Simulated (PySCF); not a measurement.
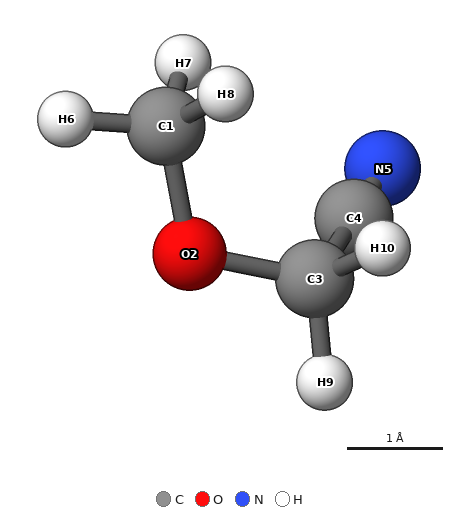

The structure (ball-and-stick view, seen at a tilt; atoms are numbered from 1 in the order of the input). Bond lengths as drawn: C–C 1.48 Å, C–H 1.10 to 1.11 Å, C–N 1.16 Å and C–O 1.39 to 1.40 Å.

**C$_{3}$H$_{5}$NO: one change and its effect**

System: C$_{3}$H$_{5}$NO (Methoxyacetonitrile), SMILES COCC#N.
Method of run A: TDDFT PBE0/def2-TZVPD, vertical, gas phase, core orbitals frozen in the response (PySCF 2.14.0).

The geometry comes from this level: PBE0-D3(BJ)/def2-SVP. Text and figures count atoms from 1; the logs count them from 0 in places.

## Input file, run A
```
{"job": {"kind": "uv", "xc": "PBE0", "basis": "def2-TZVPD"}, "charge": 0, "multiplicity": 1}
C     -1.072975     0.772535     0.348156
O     -0.632980     0.053045    -0.772239
C      0.380115    -0.852481    -0.501761
C      1.648767    -0.210689    -0.105895
N      2.626011     0.317864     0.216390
H     -1.893822     1.421342     0.016586
H     -0.271253     1.402955     0.774797
H     -1.449306     0.098691     1.141764
H      0.562391    -1.435324    -1.417490
H      0.103044    -1.567925     0.299697
```

The first line tells a small driver script what to run in PySCF; the rest is the geometry in Å.

Command:
```bash
OMP_NUM_THREADS=1 python <driver script> task.json out
```

Hardware: 1 CPU thread, shared host.

## Output (run A)
```
coarse grid: 8512 points
cycle   1  E = -246.9990735048  dE =  5.735e-01  |g| = 6.259e-01  |ddm| = 2.619e+00
cycle   2  E = -246.7869324498  dE =  2.121e-01  |g| = 1.203e+00  |ddm| = 1.427e+00
cycle   3  E = -247.0713747874  dE = -2.844e-01  |g| = 1.748e-01  |ddm| = 8.177e-01
cycle   4  E = -247.0761751301  dE = -4.800e-03  |g| = 8.744e-02  |ddm| = 1.389e-01
cycle   5  E = -247.0776560713  dE = -1.481e-03  |g| = 1.231e-02  |ddm| = 6.272e-02
cycle   6  E = -247.0776879181  dE = -3.185e-05  |g| = 2.777e-03  |ddm| = 1.482e-02
cycle   7  E = -247.0776894870  dE = -1.569e-06  |g| = 6.635e-04  |ddm| = 3.530e-03
final grid: 82688 points
cycle   8  E = -247.0690959869  dE = -4.235e-05  |g| = 9.613e-03  |ddm| = 1.890e-01
cycle   9  E = -247.0690812720  dE =  1.471e-05  |g| = 1.341e-02  |ddm| = 1.667e-02
cycle  10  E = -247.0691121736  dE = -3.090e-05  |g| = 1.498e-03  |ddm| = 7.195e-03
cycle  11  E = -247.0691126236  dE = -4.499e-07  |g| = 4.280e-04  |ddm| = 1.237e-03
cycle  12  E = -247.0691126468  dE = -2.319e-08  |g| = 2.815e-04  |ddm| = 4.450e-04
cycle  13  E = -247.0691126629  dE = -1.610e-08  |g| = 3.388e-05  |ddm| = 2.067e-04
cycle  14  E = -247.0691126631  dE = -2.597e-10  |g| = 6.490e-06  |ddm| = 4.309e-05
converged SCF energy = -247.0691126631

Static polarisability (au): isotropic 46.443, principal 38.573 45.064 55.691

Singlet excitations
state   eV       nm        f      main configurations
  1   6.8636    180.6   0.00147   H->L 0.92
  2   7.2698    170.5   0.00037   H-1->L 0.62, H-1->L+1 0.21
  3   7.4916    165.5   0.03586   H->L+1 0.91
  4   7.7936    159.1   0.00297   H->L+2 0.93
  5   7.9052    156.8   0.00410   H-2->L 0.40, H-1->L+2 0.32, H-2->L+1 0.09
  6   8.1789    151.6   0.00774   H-2->L+2 0.45, H->L+3 0.28
  7   8.1871    151.4   0.00158   H->L+3 0.67, H-2->L+2 0.16
  8   8.3671    148.2   0.00144   H-1->L+1 0.48, H-1->L 0.23, H-3->L 0.09
  9   8.5986    144.2   0.00291   H-3->L 0.58, H-1->L+1 0.15
 10   8.6935    142.6   0.04105   H->L+4 0.79, H->L+5 0.12

Triplet excitations (Tamm-Dancoff, eV): 6.1168 6.4953 6.5776 6.7499
```

Run B used a changed input.

## The two runs side by side

```csv
quantity,run A,run B
outcome,converged,converged
total energy (hartree),−247.069113,−247.004937
HOMO (eV),−8.53,−8.49
LUMO (eV),−0.18,−0.33
dipole moment (D),3.29,3.30
lowest excitation (eV),6.86,6.80
SCF iterations,14,14
strongest computed line (eV),8.69,7.25
basis functions,233,160
wall time (shared host),43 s,26 s
```

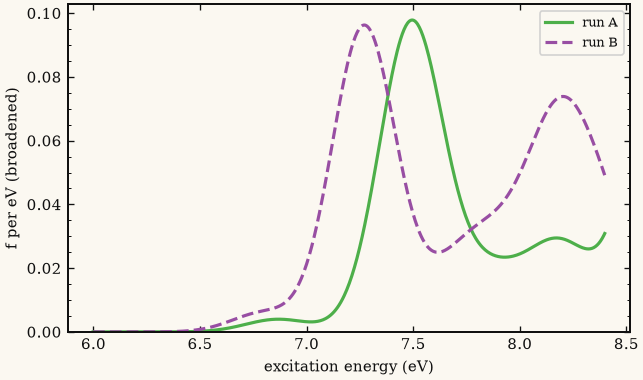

Absorption of the two runs from their computed states, each broadened by a Gaussian of 0.35 eV full width; the range ends where the shorter list of states ends.

Which change of the input explains these differences?

The change (lines with − go, lines with + come):
```diff
-"basis": "def2-TZVPD"
+"basis": "aug-cc-pVDZ"
```

The total energy of run B is 40.3 kcal/mol higher, which measures the change of settings and not a stability. The LUMO goes from −0.18 to −0.33 eV. The lowest excitation goes from 6.86 to 6.80 eV. The strongest computed line goes from 8.69 to 7.25 eV (the strongest in each run, whichever transition that is). The number of SCF iterations is the same. The basis functions go from 233 to 160.

## Output (run B)
```
coarse grid: 8512 points
cycle   1  E = -246.9229812057  dE =  5.980e-01  |g| = 5.883e-01  |ddm| = 7.037e+00
cycle   2  E = -246.7204355444  dE =  2.025e-01  |g| = 1.148e+00  |ddm| = 2.037e+00
cycle   3  E = -246.9915175462  dE = -2.711e-01  |g| = 1.586e-01  |ddm| = 1.475e+00
cycle   4  E = -246.9958400044  dE = -4.322e-03  |g| = 7.327e-02  |ddm| = 3.010e-01
cycle   5  E = -246.9969283750  dE = -1.088e-03  |g| = 9.669e-03  |ddm| = 9.306e-02
cycle   6  E = -246.9969499791  dE = -2.160e-05  |g| = 2.548e-03  |ddm| = 2.584e-02
cycle   7  E = -246.9969514273  dE = -1.448e-06  |g| = 5.333e-04  |ddm| = 4.890e-03
final grid: 82688 points
cycle   8  E = -247.0049209931  dE = -1.690e-05  |g| = 8.730e-03  |ddm| = 9.361e-02
cycle   9  E = -247.0049100202  dE =  1.097e-05  |g| = 1.184e-02  |ddm| = 3.189e-02
cycle  10  E = -247.0049364938  dE = -2.647e-05  |g| = 1.327e-03  |ddm| = 1.553e-02
cycle  11  E = -247.0049368904  dE = -3.967e-07  |g| = 1.575e-04  |ddm| = 2.312e-03
cycle  12  E = -247.0049368919  dE = -1.429e-09  |g| = 1.441e-04  |ddm| = 3.805e-04
cycle  13  E = -247.0049368960  dE = -4.139e-09  |g| = 4.032e-05  |ddm| = 2.161e-04
cycle  14  E = -247.0049368964  dE = -3.764e-10  |g| = 5.631e-06  |ddm| = 7.921e-05
converged SCF energy = -247.0049368964

Static polarisability (au): isotropic 46.449, principal 38.480 45.025 55.841

Singlet excitations
state   eV       nm        f      main configurations
  1   6.7981    182.4   0.00223   H->L 0.73, H->L+1 0.24
  2   7.2543    170.9   0.01904   H->L+1 0.42, H-1->L+1 0.19, H->L 0.17
  3   7.2861    170.2   0.01691   H->L+1 0.31, H-1->L+1 0.28, H-1->L 0.20
  4   7.6862    161.3   0.00541   H->L+3 0.51, H->L+2 0.36, H->L+4 0.09
  5   7.8321    158.3   0.00403   H->L+2 0.60, H->L+3 0.35
  6   7.9137    156.7   0.00454   H-2->L 0.24, H-2->L+1 0.24, H-1->L+3 0.15
  7   8.1259    152.6   0.00644   H-1->L 0.40, H-2->L+3 0.12, H-2->L+4 0.10
  8   8.1884    151.4   0.01545   H->L+4 0.55, H-1->L 0.14, H->L+3 0.10
  9   8.2457    150.4   0.00118   H-2->L+3 0.19, H-2->L+4 0.17, H->L+4 0.15
 10   8.3985    147.6   0.01071   H->L+5 0.85, H->L+4 0.10

Triplet excitations (Tamm-Dancoff, eV): 6.1297 6.4596 6.5933 6.7736
```

Hardware used for the timed runs behind this: one thread of Arm Neoverse N1. The machines were shared with other jobs.
